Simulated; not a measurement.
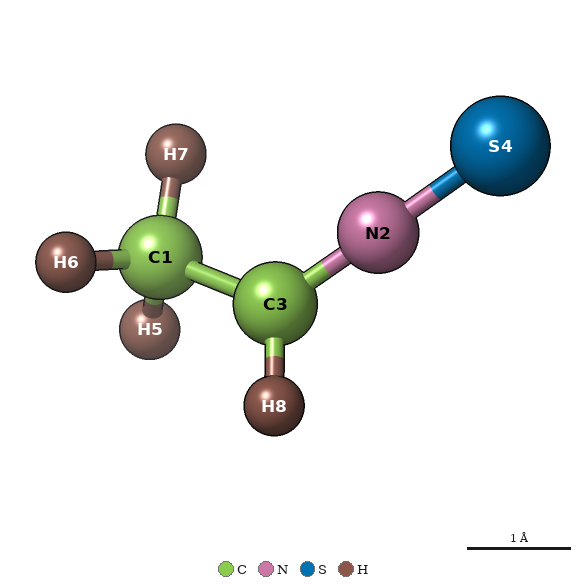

Atoms carry their numbers in the input. Charge +1, singlet. The computed structure is the end point of a PBE0-D4/def2-TZVP optimisation. No frequency run is at hand to confirm it as a minimum.

What are the angles C3–C1–H5, C3–C1–H7, H5–C1–H6, H5–C1–H7, C3–N2–S4, C1–C3–N2, C1–C3–H8, N2–C3–H8?

| angle | degrees |
| --- | --- |
| C3–C1–H5 | 108.2 |
| C3–C1–H7 | 112.1 |
| H5–C1–H6 | 107.6 |
| H5–C1–H7 | 110.3 |
| C3–N2–S4 | 179.3 |
| C1–C3–N2 | 123.8 |
| C1–C3–H8 | 120.7 |
| N2–C3–H8 | 115.5 |

Time and hardware: the PBE0-D4/def2-TZVP run behind this (8 atoms in its input) needed 34 s (wall time) on 2 threads of Arm Neoverse N1. The host was shared with other jobs. The program was a development build.
